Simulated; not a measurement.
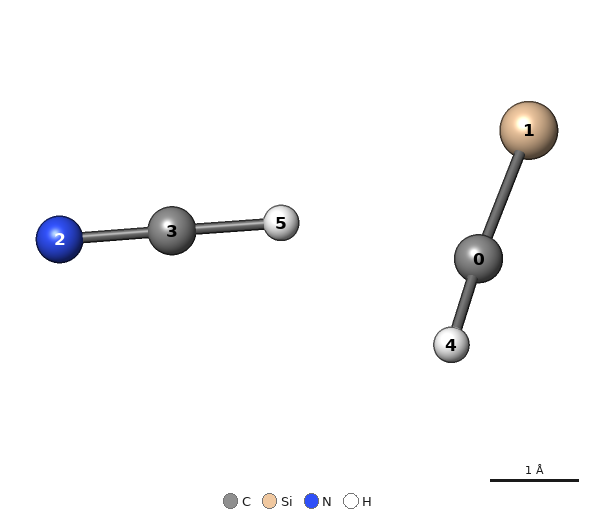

The picture shows the input geometry. Atoms are numbered from 0, in the order of the input.

The calculation was set up as follows.

```yaml
crystal:
  periodic: [false, false, false]
  atoms:
    - {symbol: C, position_ang: [-0.975366, 0.789039, -1.216434]}
    - {symbol: Si, position_ang: [-0.229300, 2.459301, -1.069216]}
    - {symbol: N, position_ang: [1.439966, -1.820967, 2.021835]}
    - {symbol: C, position_ang: [0.902363, -0.977316, 1.210591]}
    - {symbol: H, position_ang: [-1.511966, -0.287150, -1.365425]}
    - {symbol: H, position_ang: [0.374302, -0.162908, 0.418649]}
basis:
  gaussian: {orbitals: def2-SVPD}
total_charge: -1
hamiltonian: {xc: pbe, dispersion: d4}
relax: {f_tol: 0.03, max_steps: 250}
```

Command:

```sh
dft run in.yaml --threads 2 --pin off --events-out ev --progress --plain --max-ram 4352MiB
```

What the program printed (its end):

```
869 factors; their error is unknown
mean field -11458.36207535 eV, -421.0870395124 hartree, gradient 1.3e-5 eV, S^2 0.000000; 1 other end points of the search recorded, 0 dependent functions left out
the calculation of the forces begins
reference -11458.36211824 eV, -421.0870410886 hartree; 18, 18 occupied and 82, 82 virtual orbitals, 869 factors
Total energy: -11458.48611204 eV, -421.0915977767 hartree
Atom 0 at    -0.844876     0.685074    -1.054240 Å, force    -0.009251    -0.019840    -0.002125 eV/Å
Atom 1 at    -0.187440     2.210081    -0.942821 Å, force     0.005796     0.012866     0.001181 eV/Å
Atom 2 at     1.282213    -1.625311     1.801672 Å, force    -0.002306     0.004352    -0.003732 eV/Å
Atom 3 at     0.789856    -0.862768     1.062163 Å, force    -0.001009    -0.001126    -0.000589 eV/Å
Atom 4 at    -1.337748    -0.287132    -1.196699 Å, force     0.004166     0.006466     0.001807 eV/Å
Atom 5 at     0.297994    -0.119944     0.329924 Å, force     0.002604    -0.002718     0.003457 eV/Å
Dipole moment:     0.060039    -0.225358     0.135775 e Å
```

Timing: the run behind this (6 atoms in its input) took 13 s on 2 threads of AMD EPYC 7R43. The host was shared, so the time is rough. The program was a development build.
